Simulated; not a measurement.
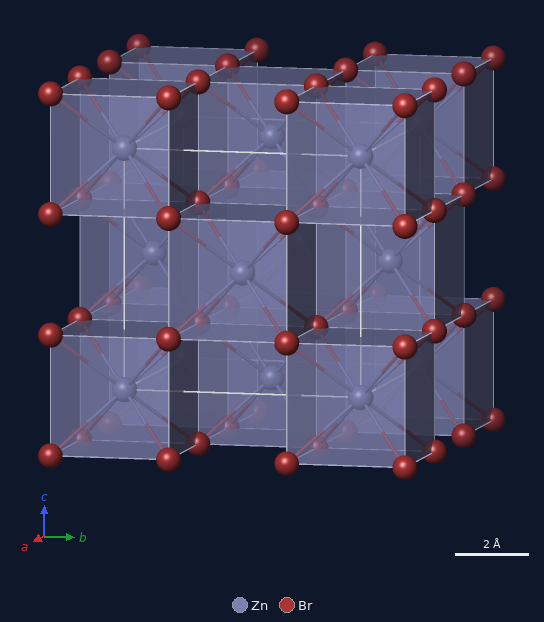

Figure 1. The input geometry (polyhedral view of the cell 4 times as large as that of the calculation, set on its symmetry axes, seen slightly off an axis; polyhedra are completed across the faces of the cell). An atom can appear more than once, as a periodic image.

# Wannier-function calculation, with input and output: ZnBr2

- system: ZnBr2 (Fm-3m, 3 atoms in the cell)
- method: maximally localised Wannier functions of HSE06 bands, plane waves, PAW, no spin polarisation (unnamed code)

The structure was built on a prototype by a generator. The geometry comes from this level: r2SCAN. It belongs to a series of runs on one base structure; here: anion s p.

Log
```
scf.n_extra_bands = 6 over 13 filled bands (N_el = 26.0): the run solves 19 bands
Engine: dft, aarch64-unknown-linux-gnu
Pseudopotentials: kind: paw
Pseudopotential: Zn, paw, valence charge 12, recommended cutoff 420 eV (normal), Zn.paw
Pseudopotential: Br, paw, valence charge 7, recommended cutoff 420 eV (normal), Br.paw
Functional definition: HSE06
  parameter a = 0.25
  parameter omega = 0.11/bohr
  exchange = pbe_x - a*pbe_x_sr(omega) + a*exact_x_sr(omega)
  correlation = pbe_c
Crystal: 3 atoms, lattice volume = 74.920 Å³
Basis set: ecut = 420 eV, 1459 PW (Γ)
Bands: 19, of which v1, the nominal top of the filled ones, is band 13 counted from 1 (12 counted from 0)
Symmetry: 48 space group operations
Space group: Fm-3m (ITA 225), of the structure as read, at distance tolerance 4.2e-5 Å
k-points: 8 of 64
Non-local potential: Zn, projectors of the file, l = 0: 2, l = 1: 2, l = 2: 3, l = 3: 1
Non-local potential: Br, projectors of the file, l = 0: 2, l = 1: 2, l = 2: 2
PAW form: soft (Blöchl's): semilocal exchange-correlation on the pseudo side does not see the compensation charge
PAW frozen core: Zn, regenerated for the run's functional, and the local potential with it (the file was generated under x = pbe(κ = 0.804, μ = 0.2195149727645171), c = pbe(β = 0.06672455060314922))
PAW frozen core: Br, regenerated for the run's functional, and the local potential with it (the file was generated under x = pbe(κ = 0.804, μ = 0.2195149727645171), c = pbe(β = 0.06672455060314922))
PAW one-centre angular grid: Zn, 590 points (default); XC on 64 Gauss nodes
PAW one-centre angular grid: Br, 110 points (default); XC on 64 Gauss nodes
Initial density: superposition of atomic densities (neutral atoms: chi_scale 0, normalization atom), corrected by the library's trained network
Initial wavefunctions: pseudopotential atomic-orbital guess
Functional: x = pbe(κ = 0.804, μ = 0.2195149727645171), c = pbe(β = 0.06672455060314922), warm-up for x = pbe(κ = 0.804, μ = 0.2195149727645171) + 0.25 (exact − pbe) at short range (hse, ω = 0.20786987370883472 Å⁻¹), c = pbe(β = 0.06672455060314922); HSE06 as pw.x's `hse` composes it (authors' and Libxc's form: `xc: wpbeh`)
SCF iter   1: F=—  HF=-8886.312264 eV  |F-HF|=—  |Δ(HF+E_count)|=         —  Δρ=2.87e-3  dr2=4.14e-3  ethr=1.77e-3  ⟨swp⟩=12.2  Hψ=777  notcnv=0
preconditioner: auto → none  [insulator: Δε(μ)=0.966 eV  Ē_g=12.303 eV  σ=0.020 eV  W_gap=0.67  n_scr=14 (ndim 8)  ℏωp=21.9 eV  f_vac=0.056  D(μ)=1.04/eV (n_scr^D=0)]
SCF iter   2: F=—  HF=-8886.312256 eV  |F-HF|=—  |Δ(HF+E_count)|=   7.66e-6  Δρ=1.16e-3  dr2=8.11e-4  ethr=1.59e-5  ⟨swp⟩=5.0  Hψ=510  notcnv=0  defer=2
iter 3 solved again at ethr=2.65e-7 eV; its pass at ethr=3.12e-6 eV (dr2=6.88e-5 eV) is discarded
SCF iter   3: F=—  HF=-8886.311790 eV  |F-HF|=—  |Δ(HF+E_count)|=   4.66e-4  Δρ=4.36e-4  dr2=6.93e-5  ethr=2.65e-7  ⟨swp⟩=2.1  Hψ=648  notcnv=0
SCF iter   4: F=—  HF=-8886.311888 eV  |F-HF|=—  |Δ(HF+E_count)|=   9.77e-5  Δρ=4.63e-5  dr2=1.74e-6  ethr=2.65e-7  ⟨swp⟩=3.0  Hψ=305  notcnv=0
SCF iter   5: F=—  HF=-8886.311888 eV  |F-HF|=—  |Δ(HF+E_count)|=   3.50e-7  Δρ=2.54e-5  dr2=2.53e-7  ethr=6.70e-9  ⟨swp⟩=3.0  Hψ=329  notcnv=0
SCF iter   6: F=—  HF=-8886.311888 eV  |F-HF|=—  |Δ(HF+E_count)|=   8.47e-8  Δρ=8.96e-6  dr2=3.90e-8  ethr=9.74e-10  ⟨swp⟩=3.0  Hψ=307  notcnv=0
SCF iter   7: F=—  HF=-8886.311888 eV  |F-HF|=—  |Δ(HF+E_count)|=   3.87e-8  Δρ=2.98e-6  dr2=5.18e-9  ethr=1.50e-10  ⟨swp⟩=3.2  Hψ=325  notcnv=0
SCF iter   8: F=-8886.311888 eV  HF=-8886.311888 eV  |F-HF|=2.11e-10  |Δ(HF+E_count)|=   2.08e-9  Δρ=9.94e-7  dr2=3.41e-10  ethr=1.99e-11  ⟨swp⟩=3.1  Hψ=341  notcnv=0
SCF 1 converged in 8 iterations: F = -8886.311888 eV  dr2 = 3.41e-10
  greatest PAW one-centre occupation: 0.988 electrons in one spin orbital (limit 2), on the Zn atom at site 0 (counted from 0), in its partial waves of l = 2
Initial density: handed on by an earlier stage of this run
Initial wavefunctions: those handed on with the density
Functional: x = pbe(κ = 0.804, μ = 0.2195149727645171) + 0.25 (exact − pbe) at short range (hse, ω = 0.20786987370883472 Å⁻¹), c = pbe(β = 0.06672455060314922); HSE06 as pw.x's `hse` composes it (authors' and Libxc's form: `xc: wpbeh`)
Exchange kernel: α = 0.2500, screened, ω = 0.2079 Å⁻¹, Wigner–Seitz truncation, v(0) = 1041.9065 eV·Å³, q-mesh 4×4×4, nearest image of the exchange supercell L = 18.93 Å, pair-density grid 18×18×18, without the augmentation charges, whose exchange is taken in its separable form by FFT convolution over the k-point mesh (sized by the pseudopotential files, 27×27×27 at the most), smooth part of the exact exchange by density-matrix convolution
Frozen-core exchange: fock
iter 1 solved again at ethr=3.21e-4 eV; its pass at ethr=1.00e-1 eV (dr2=8.34e-2 eV) is discarded
SCF iter   1: F=—  HF=-8890.182690 eV  |F-HF|=—  |Δ(HF+E_count)|=         —  Δρ=1.56e-2  dr2=1.02e-1  ethr=3.21e-4  ⟨swp⟩=4.0  Hψ=717  notcnv=0
preconditioner: auto → none  [insulator: Δε(μ)=0.661 eV  Ē_g=14.567 eV  σ=0.020 eV  W_gap=1.00  n_scr=14 (ndim 8)  ℏωp=21.9 eV  f_vac=0.061  D(μ)=0.00/eV (n_scr^D=0)]
SCF iter   2: F=—  HF=-8890.168697 eV  |F-HF|=—  |Δ(HF+E_count)|=   1.40e-2  Δρ=4.64e-3  dr2=1.28e-2  ethr=3.21e-4  ⟨swp⟩=3.0  Hψ=344  notcnv=0
SCF iter   3: F=—  HF=-8890.167623 eV  |F-HF|=—  |Δ(HF+E_count)|=   1.07e-3  Δρ=2.08e-3  dr2=2.16e-3  ethr=4.89e-5  ⟨swp⟩=3.2  Hψ=382  notcnv=0  defer=1
SCF iter   4: F=—  HF=-8890.166966 eV  |F-HF|=—  |Δ(HF+E_count)|=   6.57e-4  Δρ=4.29e-4  dr2=6.84e-5  ethr=7.89e-6  ⟨swp⟩=2.2  Hψ=266  notcnv=0  defer=1
SCF iter   5: F=—  HF=-8890.167002 eV  |F-HF|=—  |Δ(HF+E_count)|=   3.64e-5  Δρ=1.92e-4  dr2=4.40e-5  ethr=2.43e-7  ⟨swp⟩=3.9  Hψ=404  notcnv=0
SCF iter   6: F=-8890.166982 eV  HF=-8890.166982 eV  |F-HF|=5.44e-7  |Δ(HF+E_count)|=   1.99e-5  Δρ=1.59e-5  dr2=2.09e-7  ethr=1.63e-7  ⟨swp⟩=3.0  Hψ=299  notcnv=0
SCF 2 stopped early in 6 iterations: F = -8890.166982 eV  dr2 = 2.09e-7
  greatest PAW one-centre occupation: 0.990 electrons in one spin orbital (limit 2), on the Zn atom at site 0 (counted from 0), in its partial waves of l = 2
hybrid outer 1: dexx = +2.394e-2 eV, tail = 5.92e-5 eV
Exchange kernel: α = 0.2500, screened, ω = 0.2079 Å⁻¹, Wigner–Seitz truncation, v(0) = 1041.9065 eV·Å³, q-mesh 4×4×4, nearest image of the exchange supercell L = 18.93 Å, pair-density grid 18×18×18, without the augmentation charges, whose exchange is taken in its separable form by FFT convolution over the k-point mesh (sized by the pseudopotential files, 27×27×27 at the most), smooth part of the exact exchange by density-matrix convolution
Frozen-core exchange: fock
SCF iter   1: F=—  HF=-8890.166534 eV  |F-HF|=—  |Δ(HF+E_count)|=         —  Δρ=1.05e-4  dr2=4.56e-6  ethr=1.14e-6  ⟨swp⟩=3.6  Hψ=383  notcnv=0
preconditioner: auto → none  [insulator: Δε(μ)=0.690 eV  Ē_g=14.464 eV  σ=0.020 eV  W_gap=1.00  n_scr=14 (ndim 8)  ℏωp=21.9 eV  f_vac=0.063  D(μ)=0.00/eV (n_scr^D=0)]
SCF iter   2: F=—  HF=-8890.166534 eV  |F-HF|=—  |Δ(HF+E_count)|=   6.34e-7  Δρ=3.25e-5  dr2=6.91e-7  ethr=1.67e-8  ⟨swp⟩=3.6  Hψ=354  notcnv=0
SCF iter   3: F=-8890.166534 eV  HF=-8890.166534 eV  |F-HF|=1.14e-8  |Δ(HF+E_count)|=   3.50e-8  Δρ=1.44e-5  dr2=8.17e-8  ethr=2.64e-9  ⟨swp⟩=3.0  Hψ=288  notcnv=0
SCF 3 converged in 3 iterations: F = -8890.166534 eV  dr2 = 8.17e-8
```

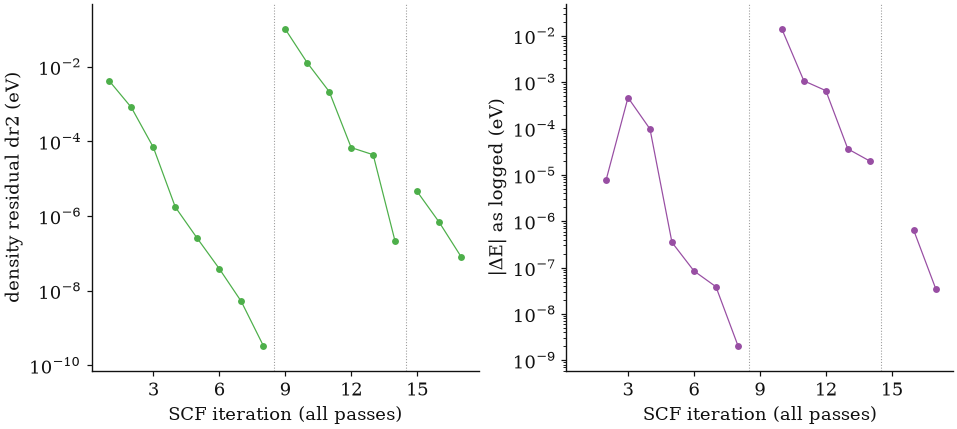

Figure 2. Convergence of the self-consistent field: density residual dr2 and size of the energy change against the SCF iteration. The run starts with a semilocal functional; after that each stretch between dotted lines is one SCF of the hybrid functional between two exact rebuilds of the exchange operator by the outer loop. Early passes are stopped at a loose threshold. The passes take 8, 6 and 3 iterations.

```
hybrid outer 2: dexx = +1.412e-6 eV, tail = 2.87e-7 eV, Δε = 2.20e-3 eV (about 1.55e-4 eV left of the loop's levels)
NSCF: frozen V_eff on 6 k-points
NSCF: frozen V_eff on 11 k-points
the Wannier pass solved 11 of the 64 points of its mesh, and has the states at the others by symmetry: states obtained by the crystal's operations at points that were solved too leave a residual of 6.70e-14 eV (read by the count's bands and the next), within 6.67e-6 eV
hybrid SCF converged: 2 outer / 9 inner (+8 warm-up), last move |dexx| = 1.41e-6 eV, tail = 2.87e-7 eV
Stability not checked: this state was not tested for a lower state beside it, because the functional holds exact exchange (a hybrid, or Hartree-Fock), whose exchange loop this test does not read (fock_operator; see scf.lower_state_search)
Free energy (F): -8890.166534 eV
Frozen-core exchange: fock
Harris-Foulkes:  -8890.166534 eV  (|F-HF|=1.14e-8)
Internal energy: -8890.166534 eV  (E = F + TS)
E sigma→0 (E₀):  -8890.166534 eV
Fermi energy:    4.615028 eV
--- Per-component energies (eV) ---
  E_band       = -71.484983
  E_kinetic    = 395.272335
  E_local      = -2416.939329  (includes V_loc(G=0)·N_el)
  E_nonlocal   = 764.739530
  E_hartree    = 963.197466
  E_xc         = -522.636328
  E_vxc        = -204.473545  (∫ρ·V_xc dr)
  E_exx        = -67.985434  (= α·E_x^exact, valence–valence)
  E_paw        = -6407.187533  (= ΣΔE_a)
  E_vpaw       = -400.519476  (= ΣTr[D̂ρ^β])
  E_aug_tail   = -0.000336  (compensation charges beyond the density's cutoff)
  E_ewald      = -1598.541136
  E_core_change = -0.085769  (= ΣΔE_core)
  E_smearing   = -0.000000  (= −TS)
  E_closure    = -0.000000  (closes the sum)
  Σ components = -8890.166534   (vs F -8890.166534, Δ=0.00e0)
--- Band table (eV; the first three rows and the last of 8) ---
  k-point 0: bands = ["-12.1887", "-10.2271", "-4.6145", "-4.6145", "-4.6145", "-4.4543", "-4.4543", "1.1784", "1.1784", "1.1784", "3.0124", "3.0124", "3.0124", "4.9490", "9.3742", "9.3742", "9.3742", "12.9378", "12.9378"]
  k-point 1: bands = ["-11.9049", "-10.5280", "-4.5913", "-4.5913", "-4.5012", "-4.4557", "-4.4557", "0.5441", "1.2054", "1.2054", "1.7357", "2.5285", "2.5285", "6.8558", "10.2702", "10.3011", "10.3011", "14.1577", "14.1577"]
  k-point 2: bands = ["-11.2459", "-11.1948", "-4.5720", "-4.5720", "-4.4528", "-4.4528", "-4.4285", "-0.0720", "1.2722", "1.3552", "1.3552", "1.9634", "1.9634", "7.7973", "11.8204", "11.8204", "12.4234", "14.4340", "14.8145"]
  k-point 7: bands = ["-11.1572", "-11.1572", "-4.5244", "-4.4803", "-4.4711", "-4.4711", "-4.4556", "-1.5956", "-0.5273", "1.5074", "1.5074", "4.0480", "4.0746", "7.0889", "11.0129", "12.1254", "12.1254", "14.6535", "16.0234"]
Wannier search: line search 1 of at most 3000: gauge-dependent spread (as the search counts it) 3.8512969 Å², largest recent change 1.9e-1 Å² and fall left 3.4e-4 Å² against conv_tol 1.0e-8 Å², 0 stops escaped
```

File bands.tsv
```
# k_distance	band_0	band_1	band_2	band_3	band_4	band_5	band_6	band_7	band_8	band_9	band_10	band_11	band_12	band_13	band_14	band_15	band_16	band_17	band_18
# fermi_ev = 4.615069
# lock_threshold_ev = 1e-6
# [0, 0, 0] at k_distance = 0.000000
# [0.5, 0, 0.5] at k_distance = 0.938917
# [0.625, 0.25, 0.625] at k_distance = 1.270874
# [0.375, 0.375, 0.75] at k_distance = 1.845841
# [0.5, 0.5, 0.5] at k_distance = 2.420808
# [0.5, 0.25, 0.75] at k_distance = 3.084722
# levels_relative_to = fermi_ev
# free_energy_ev = -8890.166534
# largest_residual_norms_ev = 2.414e-4 2.592e-4 1.060e-3 1.160e-3 1.508e-3 2.579e-3 1.516e-3 4.681e-4 3.706e-4 5.913e-4 6.277e-4 4.888e-4 4.919e-4 4.605e-4 1.145e-3 1.032e-3 6.991e-4 1.203e-3 1.412e-3
0.000000	-16.803796	-14.842119	-9.229542	-9.229542	-9.229542	-9.069349	-9.069349	-3.436667	-3.436667	-3.436667	-1.602701	-1.602701	-1.602701	0.333910	4.759143	4.759143	4.759143	8.322746	8.322746
0.938917	-16.052565	-15.457405	-9.139764	-9.139764	-9.113399	-9.058354	-8.999709	-6.383595	-4.803509	-4.803509	-0.735494	-0.735494	-0.355888	1.631178	5.689416	8.606351	8.950808	8.950808	9.977612
1.270874	-15.894341	-15.655806	-9.149845	-9.107404	-9.104761	-9.066669	-9.052076	-6.182022	-4.583710	-4.450861	-1.679628	-1.289200	-0.486460	2.322736	7.020694	7.168307	8.013572	8.725421	11.176830
1.845841	-15.894341	-15.655806	-9.149845	-9.107404	-9.104761	-9.066669	-9.052076	-6.182022	-4.583710	-4.450861	-1.679628	-1.289200	-0.486460	2.322736	7.020694	7.168307	8.013572	8.725421	11.176830
2.420808	-15.860976	-15.809830	-9.187076	-9.187076	-9.067916	-9.067916	-9.043568	-4.687075	-3.342859	-3.259864	-3.259864	-2.651664	-2.651664	3.182247	7.205322	7.205322	7.808363	9.818923	10.199445
3.084722	-15.772266	-15.772266	-9.139506	-9.095376	-9.086144	-9.086144	-9.070690	-6.210681	-5.142386	-3.107631	-3.107631	-0.567048	-0.540427	2.473856	6.397834	7.510288	7.510288	10.038412	11.408322
```

This output came from the following input.

Input
```yaml
crystal:
  lattice:
    - [0.0, 3.3459756186, 3.3459756186]
    - [3.3459756186, 0.0, 3.3459756186]
    - [3.3459756186, 3.3459756186, 0.0]
  atoms:
    - { symbol: Zn, position: [0.0, 0.0, 0.0] }
    - { symbol: Br, position: [0.25, 0.25, 0.25] }
    - { symbol: Br, position: [0.75, 0.75, 0.75] }
kpoints:
  mp_grid: { grid: [4, 4, 4] }
  band_path:
    path:
      - [0.0, 0.0, 0.0]
      - [0.5, 0.0, 0.5]
      - [0.625, 0.25, 0.625]
      - [0.375, 0.375, 0.75]
      - [0.5, 0.5, 0.5]
      - [0.5, 0.25, 0.75]
    npoints: 1
hamiltonian:
  xc: hse06
scf:
  occupations: { method: fermi_dirac, width: 0.02 }
  n_extra_bands: 6
output:
  forces: false
  stress: false
  eigenvalues: true
  wannier:
    kmesh: [4, 4, 4]
    projections: [{ species: Br, l: s, shell: 4 }, { species: Br, l: p, shell: 4 }]
    minimise: true
    write_hr: true
    conv_tol: 1.0e-08
    max_iter: 3000
```

File wannier.win
```
! dft wannier90 interface
! projections by site (counted from 0) and shell: 1 4S, 2 4S, 1 4P, 2 4P
! states of the run's bands (counted from 1): 1-2, 8-13
! their least projectability: 0.8275
num_bands = 8
num_wann  = 8
num_iter  = 2000
conv_tol = 1e-8
conv_window = 5
guiding_centres = true
write_hr = true

begin unit_cell_cart
Ang
                      0.0             3.3459756186             3.3459756186
             3.3459756186                      0.0             3.3459756186
             3.3459756186             3.3459756186                      0.0
end unit_cell_cart

begin atoms_frac
Zn                       0.0                      0.0                      0.0
Br                      0.25                     0.25                     0.25
Br                      0.75                     0.75                     0.75
end atoms_frac

mp_grid = 4 4 4
```

Launch command:
```bash
dft run input.yaml --threads 4 --pin off --max-ram 3686MiB --backend cpu --events-out ev --progress --plain --runs-dir out
```

Key numbers

```tsv
quantity	value
outcome	converged
space group (tolerance 0.01 Å)	Fm-3m (225)
electrons treated	26
free energy	−8890.1665 eV
total spread of the Wannier functions	10.991 Å²
Fermi energy	4.615 eV
band gap	0.69 eV
hardware	4 threads of Arm Neoverse V2, 24 GiB of memory available, shared host
wall time	34 s (CPU time 2 min)
peak memory	0.93 GiB
```
